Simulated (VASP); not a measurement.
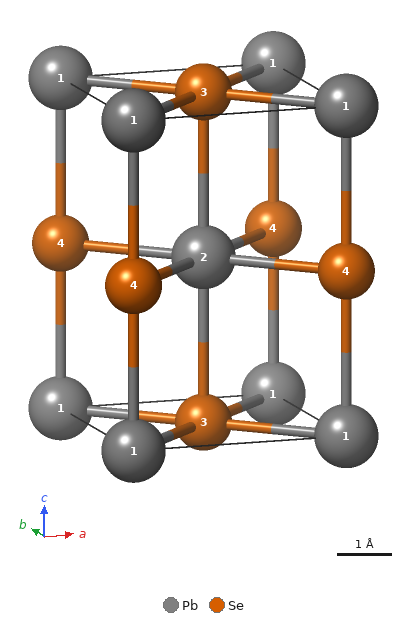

*The input geometry (ball-and-stick view of the cell of the calculation, seen slightly off an axis; atoms are numbered from 1 in the order of the input).*

# Potential calculation of PbSe

PbSe (I4/mmm, 4 atoms in the cell), computed with Kohn-Sham DFT of a periodic cell, PBE, VASP PAW PBE potentials, recommended, no spin polarisation (VASP 6.6.1).

The structure was built on a prototype by a generator; it need not be a known phase.

## INCAR
```
ALGO = Normal
EDIFF = 1E-7
ENCUT = 520
GGA = PE
ISIF = 2
ISMEAR = 0
KPAR = 4
LASPH = T
LCHARG = T
LREAL = F
LVHAR = T
LWAVE = F
NELM = 60
PREC = Accurate
SIGMA = 0.02
```

## KPOINTS
```
k-points
0
Gamma
  7 7 5
```

## POSCAR
```
PbSe                                    
1.0
    4.1942038726      0.0000000000      0.0000000000
    0.0000000000      4.1942038726      0.0000000000
    0.0000000000      0.0000000000      6.2853949316
  Pb              Se            
     2     2
Direct
     0.0000000000000000    0.0000000000000000    0.0000000000000000
     0.5000000000000000    0.5000000000000000    0.5000000000000000
     0.5000000000000000    0.5000000000000000    0.0000000000000000
     0.0000000000000000    0.0000000000000000    0.5000000000000000
```

Launch command:
```bash
cat potpaw_PBE.64/Pb_d/POTCAR potpaw_PBE.64/Se/POTCAR > POTCAR
mpirun -np 4 vasp_std > vasp.out
```

## OSZICAR
```
N       E                     dE             d eps       ncg     rms          rms(c)
DAV:   1     0.405548895930E+03    0.40555E+03   -0.18896E+04  1440   0.175E+03
DAV:   2     0.272085100408E+02   -0.37834E+03   -0.37326E+03  1472   0.446E+02
DAV:   3    -0.151046005291E+02   -0.42313E+02   -0.41635E+02  1880   0.163E+02
DAV:   4    -0.166319068586E+02   -0.15273E+01   -0.15267E+01  1656   0.359E+01
DAV:   5    -0.166997246683E+02   -0.67818E-01   -0.67807E-01  2176   0.697E+00    0.411E+00
DAV:   6    -0.161602006951E+02    0.53952E+00   -0.16682E+00  1792   0.814E+00    0.235E+00
DAV:   7    -0.161530273389E+02    0.71734E-02   -0.38859E-01  2112   0.275E+00    0.128E+00
DAV:   8    -0.161600568504E+02   -0.70295E-02   -0.66265E-02  1792   0.237E+00    0.337E-01
DAV:   9    -0.161567589150E+02    0.32979E-02   -0.16388E-02  1912   0.111E+00    0.706E-02
DAV:  10    -0.161570191317E+02   -0.26022E-03   -0.12181E-03  1888   0.209E-01    0.297E-02
DAV:  11    -0.161570365069E+02   -0.17375E-04   -0.14105E-04  1904   0.107E-01    0.527E-03
DAV:  12    -0.161570374776E+02   -0.97064E-06   -0.87291E-06  1840   0.211E-02    0.207E-03
DAV:  13    -0.161570374045E+02    0.73116E-07   -0.92642E-07  1568   0.757E-03
   1 F= -.16157037E+02 E0= -.16157037E+02  d E =-.464526E-13
```

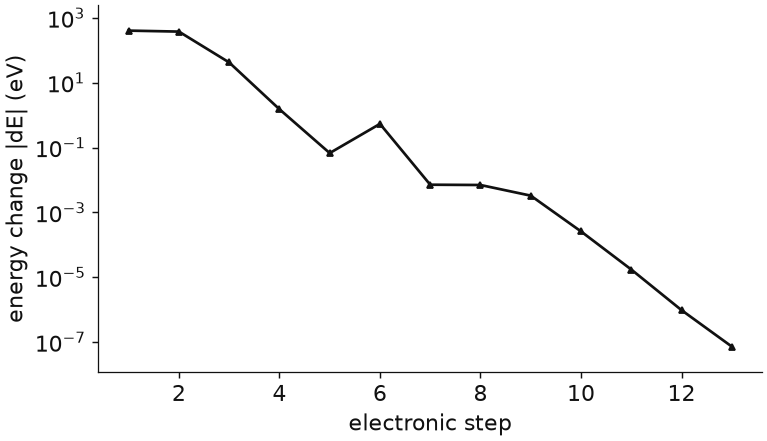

*Convergence of the self-consistent field: energy change |dE| against the electronic step.*

It takes 13 electronic steps. The density is held fixed in the first few steps, and dE rises again when its update begins.

## Parts of OUTCAR
```
EDIFF = 1E-7
   ENCUT = 520
   GGA = PE
   ISIF = 2
   ISMEAR = 0
   LASPH = T
   LREAL = F
   NELM = 60
   PREC = Accurate

 ion  position               nearest neighbor table
   1  0.000  0.000  0.000-   3 2.97   3 2.97   3 2.97   3 2.97   4 3.14   4 3.14
   2  0.500  0.500  0.500-   4 2.97   4 2.97   4 2.97   4 2.97   3 3.14   3 3.14
   3  0.500  0.500  0.000-   1 2.97   1 2.97   1 2.97   1 2.97   2 3.14   2 3.14
   4  0.000  0.000  0.500-   2 2.97   2 2.97   2 2.97   2 2.97   1 3.14   1 3.14

  LATTYP: Found a simple tetragonal cell.
 ALAT       =     4.1942038726
 C/A-ratio  =     1.4985907034

  Lattice vectors:

 A1 = (   4.1942038726,   0.0000000000,   0.0000000000)
 A2 = (   0.0000000000,   4.1942038726,   0.0000000000)
 A3 = (   0.0000000000,   0.0000000000,   6.2853949316)

Analysis of symmetry for initial positions (statically):
=====================================================================
 Subroutine PRICEL returns following result:

  LATTYP: Found a body centered tetragonal cell.
 ALAT       =     4.1942038726
 C/A-ratio  =     1.4985907034

  Lattice vectors:

 A1 = (   2.0971019363,  -2.0971019363,  -3.1426974658)
 A2 = (  -2.0971019363,   2.0971019363,  -3.1426974658)
 A3 = (   2.0971019363,   2.0971019363,   3.1426974658)

   2 primitive cells build up your supercell.

 Routine SETGRP: Setting up the symmetry group for a
 simple tetragonal supercell.

 Subroutine GETGRP returns: Found 16 space group operations
 (whereof 16 operations were pure point group operations)
 out of a pool of 16 trial point group operations.

The static configuration has the point symmetry D_4h.

Analysis of symmetry for dynamics (positions and initial velocities):
=====================================================================
 Subroutine PRICEL returns following result:

  LATTYP: Found a body centered tetragonal cell.
 ALAT       =     4.1942038726
 C/A-ratio  =     1.4985907034

  Lattice vectors:

 A1 = (   2.0971019363,  -2.0971019363,  -3.1426974658)
 A2 = (  -2.0971019363,   2.0971019363,  -3.1426974658)
 A3 = (   2.0971019363,   2.0971019363,   3.1426974658)

   2 primitive cells build up your supercell.

 Routine SETGRP: Setting up the symmetry group for a
 simple tetragonal supercell.

 Subroutine GETGRP returns: Found 16 space group operations
 (whereof 16 operations were pure point group operations)
 out of a pool of 16 trial point group operations.

The dynamic configuration has the point symmetry D_4h.

 Subroutine INISYM returns: Found 16 space group operations
 (whereof 16 operations are pure point group operations),
 and found     2 'primitive' translations

----------------------------------------------------------------------------------------

                                     Primitive cell

  volume of cell :      55.2843

  direct lattice vectors                    reciprocal lattice vectors
     2.097101936 -2.097101936 -3.142697466     0.238424271  0.000000000 -0.159098992
    -2.097101936  2.097101936 -3.142697466    -0.000000000  0.238424271 -0.159098992
     2.097101936  2.097101936  3.142697466     0.238424271  0.238424271  0.000000000

  length of vectors
     4.321136474  4.321136474  4.321136474     0.286633254  0.286633254  0.337182837

  position of ions in fractional coordinates (direct lattice)
     0.000000000  0.000000000  0.000000000
     0.500000000  0.500000000  0.000000000

  ion indices of the primitive-cell ions
   primitive index   ion index
                 1           1
                 2           4

----------------------------------------------------------------------------------------

 KPOINTS: k-points

Automatic generation of k-mesh.
 Grid dimensions read from file:
 generate k-points for:    7    7    5

 Generating k-lattice:

  Cartesian coordinates                     Fractional coordinates (reciprocal lattice)
     0.034060610  0.000000000  0.000000000     0.142857143  0.000000000  0.000000000
     0.000000000  0.034060610  0.000000000     0.000000000  0.142857143  0.000000000
     0.000000000  0.000000000  0.031819798     0.000000000  0.000000000  0.200000000

  Length of vectors
     0.034060610  0.034060610  0.031819798

  Shift w.r.t. Gamma in fractional coordinates (k-lattice)
     0.000000000  0.000000000  0.000000000

 Subroutine IBZKPT returns following result:
 ===========================================

 Found     30 irreducible k-points:

 Following reciprocal coordinates:
            Coordinates               Weight
  0.000000  0.000000  0.000000      1.000000
  0.142857  0.000000  0.000000      4.000000
  0.285714  0.000000  0.000000      4.000000
  0.428571  0.000000  0.000000      4.000000
  0.142857  0.142857  0.000000      4.000000
  0.285714  0.142857  0.000000      8.000000
  0.428571  0.142857  0.000000      8.000000
  0.285714  0.285714  0.000000      4.000000
  0.428571  0.285714  0.000000      8.000000
  0.428571  0.428571  0.000000      4.000000
  0.000000  0.000000  0.200000      2.000000
  0.142857  0.000000  0.200000      8.000000
  0.285714  0.000000  0.200000      8.000000
  0.428571  0.000000  0.200000      8.000000
  0.142857  0.142857  0.200000      8.000000
  0.285714  0.142857  0.200000     16.000000
  0.428571  0.142857  0.200000     16.000000
  0.285714  0.285714  0.200000      8.000000
  0.428571  0.285714  0.200000     16.000000
  0.428571  0.428571  0.200000      8.000000
  0.000000  0.000000  0.400000      2.000000
  0.142857  0.000000  0.400000      8.000000
  0.285714  0.000000  0.400000      8.000000
  0.428571  0.000000  0.400000      8.000000
 [... further k-points ...]
   k-points           NKPTS =     30   k-points in BZ     NKDIM =     30   number of bands    NBANDS=     24
   number of dos      NEDOS =    301   number of ions     NIONS =      4
   total plane-waves  NPLWV =  49152
   dimension x,y,z NGX =    32 NGY =   32 NGZ =   48
   dimension x,y,z NGXF=    64 NGYF=   64 NGZF=   96
   ions per type =               2   2
   NGX,Y,Z   is equivalent  to a cutoff of  12.68, 12.68, 12.70 a.u.
   NGXF,Y,Z  is equivalent  to a cutoff of  25.37, 25.37, 25.39 a.u.
 SYSTEM =  unknown system
   PREC   = accura    normal or accurate (medium, high low for compatibility)
   ISTART =      0    job   : 0-new  1-cont  2-samecut
   ICHARG =      2    charge: 1-file 2-atom 10-const
   ISPIN  =      1    spin polarized calculation?
   LNONCOLLINEAR =      F non collinear calculations
   LSORBIT =      F    spin-orbit coupling
   LASPH  =      T    aspherical Exc in radial PAW
   ENCUT  =  520.0 eV  38.22 Ry    6.18 a.u.   7.80  7.80 11.69*2*pi/ulx,y,z
   NELM   =     60;   NELMIN=  2; NELMDL= -5     # of ELM steps
   EDIFF  = 0.1E-06   stopping-criterion for ELM
   LREAL  =      F    real-space projection
   EDIFFG = 0.1E-05   stopping-criterion for IOM
   NSW    =      0    number of steps for IOM
   IBRION =     -1    ionic relax: 0-MD 1-quasi-New 2-CG
   NFREE  =      0    steps in history (QN), initial steepest desc. (CG)
   ISIF   =      2    stress and relaxation
   ISYM   =      2    0-nonsym 1-usesym 2-fastsym
   POTIM  = 0.5000    time-step for ionic-motion
   TEBEG  =    0.0;   TEEND  =   0.0 temperature during run
   PSTRESS=    0.0 pullay stress
   NELECT =      40.0000    total number of electrons
   NUPDOWN=      -1.0000    fix difference up-down
   EMIN   =  10.00;   EMAX   =-10.00  energy-range for DOS
   EFERMI =   0.00;   METHOD = LEGACY
   ISMEAR =     0;   SIGMA  =   0.02  broadening in eV -4-tet -1-fermi 0-gaus
   EFERMI_NEDOS =   21; number of points for ismear=-14 and -15
   IALGO  =     38    algorithm
   IMIX   =      4    mixing-type and parameters
     AMIX     =   0.40;   BMIX     =  1.00
     AMIX_MAG =   1.60;   BMIX_MAG =  1.00
  volume/ion in A,a.u.               =      27.64       186.54
  Fermi-wavevector in a.u.,A,eV,Ry     =   1.166499  2.204363 18.513711  1.360719
  Thomas-Fermi vector in A             =   2.303011
   LORBIT       =      0    0 simple, 1 ext, 2 COOP (PROOUT), +10 PAW based schemes
   GGA     = PE    functional components
   LHFCALC =     F    Hartree Fock is set to
   AEXX    =    0.0000 exact exchange contribution
   IVDW    =     0    specifies the selected vdW correction
   LEPSILON=     F    determine dielectric tensor
   LRPA    =     F    only Hartree local field effects (RPA)
 non-spin polarized calculation
 Gauss-broadening in eV      SIGMA  =   0.02
  energy-cutoff  :      520.00
  volume of cell :      110.57
 maximum number of plane-waves:      2997
 NGX is ok and might be reduce to    32
   NGX = 15   NGY = 15   NGZ = 23

 number of electron      39.9999987 magnetization

 Free energy of the ion-electron system (eV)
  ---------------------------------------------------
  ext. energy  EPLUGINS =         0.00000000
  ---------------------------------------------------
  free energy    TOTEN  =       -16.15703740 eV

  energy without entropy =      -16.15703740  energy(sigma->0) =      -16.15703740

 E-fermi :   5.4678     XC(G=0):  -9.6953     alpha+bet :-10.6027

 val. band max:        5.3731688498   @ k =   0.4286   0.0000   0.0000
 cond. band min:       6.1653220894   @ k =   0.4286   0.0000   0.4000
 fundamental gap:      0.7921532396
 Fermi energy:         5.4678251201

 k-point     1 :       0.0000    0.0000    0.0000
  band No.  band energies     occupation
      1     -11.5283      2.00000
      2     -11.3934      2.00000
      3     -11.3802      2.00000
      4     -11.3748      2.00000
      5     -11.3748      2.00000
      6     -11.3626      2.00000
      7     -11.3534      2.00000
      8     -11.3366      2.00000
      9     -11.3295      2.00000
     10     -11.3295      2.00000
     11      -8.3939      2.00000
     12      -7.0207      2.00000
     13      -1.6918      2.00000
     14      -0.6845      2.00000
     15       0.3013      2.00000
     16       2.1384      2.00000
     17       2.1384      2.00000
     18       3.3089      2.00000
     19       3.3089      2.00000
     20       3.7945      2.00000
     21       9.2242      0.00000
     22       9.4831      0.00000
     23      10.7981      0.00000
     24      10.7983      0.00000

 k-point     2 :       0.1429    0.0000    0.0000
  band No.  band energies     occupation
      1     -11.5123      2.00000
      2     -11.3907      2.00000
      3     -11.3757      2.00000
      4     -11.3725      2.00000
      5     -11.3722      2.00000
      6     -11.3594      2.00000
      7     -11.3559      2.00000
      8     -11.3444      2.00000
      9     -11.3351      2.00000
     10     -11.3315      2.00000
     11      -8.2793      2.00000
     12      -6.9881      2.00000
     13      -2.1091      2.00000
     14      -1.1458      2.00000
     15       0.4548      2.00000
     16       2.3294      2.00000
     17       2.5582      2.00000
     18       3.4667      2.00000
     19       3.6329      2.00000
     20       3.7580      2.00000
     21       9.2916      0.00000
     22       9.4360      0.00000
     23       9.5464      0.00000
     24       9.8671      0.00000

 k-point     3 :       0.2857    0.0000    0.0000
  band No.  band energies     occupation
      1     -11.4739      2.00000
      2     -11.3919      2.00000
      3     -11.3765      2.00000
      4     -11.3725      2.00000
      5     -11.3653      2.00000
      6     -11.3623      2.00000
      7     -11.3532      2.00000
      8     -11.3488      2.00000
      9     -11.3385      2.00000
     10     -11.3372      2.00000
     11      -7.9540      2.00000
     12      -6.9550      2.00000
     13      -2.8308      2.00000
     14      -2.0557      2.00000
     15       0.8985      2.00000
     16       2.8648      2.00000
     17       3.1363      2.00000
     18       3.4516      2.00000
     19       3.8482      2.00000
     20       4.6837      2.00000
     21       7.7887      0.00000
     22       8.4173      0.00000
     23       8.7309      0.00000
     24       9.0378      0.00000

 k-point     4 :       0.4286    0.0000    0.0000
  band No.  band energies     occupation
      1     -11.4336      2.00000
      2     -11.4053      2.00000
      3     -11.3815      2.00000
      4     -11.3779      2.00000
      5     -11.3733      2.00000
      6     -11.3635      2.00000
      7     -11.3558      2.00000
      8     -11.3457      2.00000
      9     -11.3333      2.00000
     10     -11.3269      2.00000
     11      -7.4981      2.00000
     12      -7.1006      2.00000
     13      -3.1664      2.00000
     14      -2.8481      2.00000
     15       1.5775      2.00000
     16       2.3837      2.00000
     17       3.5894      2.00000
     18       4.0526      2.00000
     19       4.5162      2.00000
     20       5.3732      2.00000
     21       6.6384      0.00000
     22       7.4349      0.00000
     23       7.6110      0.00000
     24       8.0584      0.00000

 k-point     5 :       0.1429    0.1429    0.0000
  band No.  band energies     occupation
      1     -11.5003      2.00000
      2     -11.3883      2.00000
      3     -11.3791      2.00000
      4     -11.3680      2.00000
      5     -11.3675      2.00000
      6     -11.3650      2.00000
      7     -11.3523      2.00000
      8     -11.3504      2.00000
      9     -11.3434      2.00000
     10     -11.3302      2.00000
     11      -8.1612      2.00000
     12      -6.9497      2.00000
     13      -2.3119      2.00000
     14      -1.4071      2.00000
     15       0.6020      2.00000
     16       1.6702      2.00000
     17       2.9633      2.00000
     18       3.4991      2.00000
     19       3.6239      2.00000
     20       4.5443      2.00000
     21       8.0891      0.00000
     22       9.0992      0.00000
     23       9.3176      0.00000
     24       9.8235      0.00000

 [... the levels of 18 k-points are left out ...]

 k-point    24 :       0.4286    0.0000    0.4000
  band No.  band energies     occupation
      1     -11.4153      2.00000
      2     -11.4073      2.00000
      3     -11.3900      2.00000
      4     -11.3886      2.00000
      5     -11.3719      2.00000
      6     -11.3697      2.00000
      7     -11.3426      2.00000
      8     -11.3399      2.00000
      9     -11.3254      2.00000
     10     -11.3234      2.00000
     11      -7.3425      2.00000
     12      -7.2142      2.00000
     13      -3.4405      2.00000
     14      -3.3338      2.00000
     15       3.2668      2.00000
     16       3.7581      2.00000
     17       3.8124      2.00000
     18       3.9651      2.00000
     19       5.0858      2.00000
     20       5.2973      2.00000
     21       6.1653      0.00000
     22       6.2876      0.00000
     23       7.1905      0.00000
     24       7.4465      0.00000

 [... further k-points ...]

------------------------ aborting loop because EDIFF is reached ----------------------------------------

  FORCE on cell =-STRESS in cart. coord.  units (eV):
  Direction    XX          YY          ZZ          XY          YZ          ZX
  --------------------------------------------------------------------------------------
  -------------------------------------------------------------------------------------
  Total        5.4023740      5.4023740     -0.0558344      0.0000000      0.0000000      0.0000000
  in kB       78.2823012     78.2823012     -0.8090602      0.0000000      0.0000000      0.0000000
  external PRESSURE =      51.9185141 kB  Pullay stress =       0.0000000 kB

 VOLUME and BASIS-vectors are now :
 -----------------------------------------------------------------------------
  energy-cutoff  :      520.00
  volume of cell :      110.57
      direct lattice vectors                 reciprocal lattice vectors
     4.194203873  0.000000000  0.000000000     0.238424271  0.000000000  0.000000000
     0.000000000  4.194203873  0.000000000     0.000000000  0.238424271  0.000000000
     0.000000000  0.000000000  6.285394932     0.000000000  0.000000000  0.159098992

 POSITION                                       TOTAL-FORCE (eV/Angst)
 -----------------------------------------------------------------------------------
      0.00000      0.00000      0.00000        -0.000000     -0.000000      0.000000
      2.09710      2.09710      3.14270         0.000000      0.000000     -0.000000
      2.09710      2.09710      0.00000        -0.000000     -0.000000      0.000000
      0.00000      0.00000      3.14270        -0.000000     -0.000000      0.000000
 -----------------------------------------------------------------------------------
    total drift:                                0.000000      0.000000     -0.000000

  FREE ENERGIE OF THE ION-ELECTRON SYSTEM (eV)
  ---------------------------------------------------
  free  energy   TOTEN  =       -16.1570374045 eV

  energy  without entropy=      -16.1570374045  energy(sigma->0) =      -16.15703740
```

## CONTCAR
```
PbSe
   1.00000000000000
     4.1942038726000002    0.0000000000000000    0.0000000000000000
     0.0000000000000000    4.1942038726000002    0.0000000000000000
     0.0000000000000000    0.0000000000000000    6.2853949316000000
  Pb              Se
     2     2
Direct
     0.0000000000000000    0.0000000000000000    0.0000000000000000
     0.5000000000000000    0.5000000000000000    0.5000000000000000
     0.5000000000000000    0.5000000000000000    0.0000000000000000
     0.0000000000000000    0.0000000000000000    0.5000000000000000

  0.00000000E+00  0.00000000E+00  0.00000000E+00
  0.00000000E+00  0.00000000E+00  0.00000000E+00
  0.00000000E+00  0.00000000E+00  0.00000000E+00
  0.00000000E+00  0.00000000E+00  0.00000000E+00
```

## Summary

| quantity | value |
| --- | --- |
| outcome | converged |
| space group (tolerance 0.01 Å) | I4/mmm (139) |
| electrons treated | 40 |
| free energy | −16.1570 eV |
| Fermi energy of the self-consistent step | 5.468 eV |
| gap on the k-point mesh | 0.79 eV |
| pressure | 5.19 GPa |
| largest force (length of the vector) | under 0.001 eV/Å |
| hardware | 4 threads of Intel Xeon (Granite Rapids), 64 GiB of memory available, shared host |
| wall time | 11 s (CPU time 38 s) |
| peak memory | 0.25 GiB |

## Notes

Spin–orbit coupling is left out, which matters for Pb.
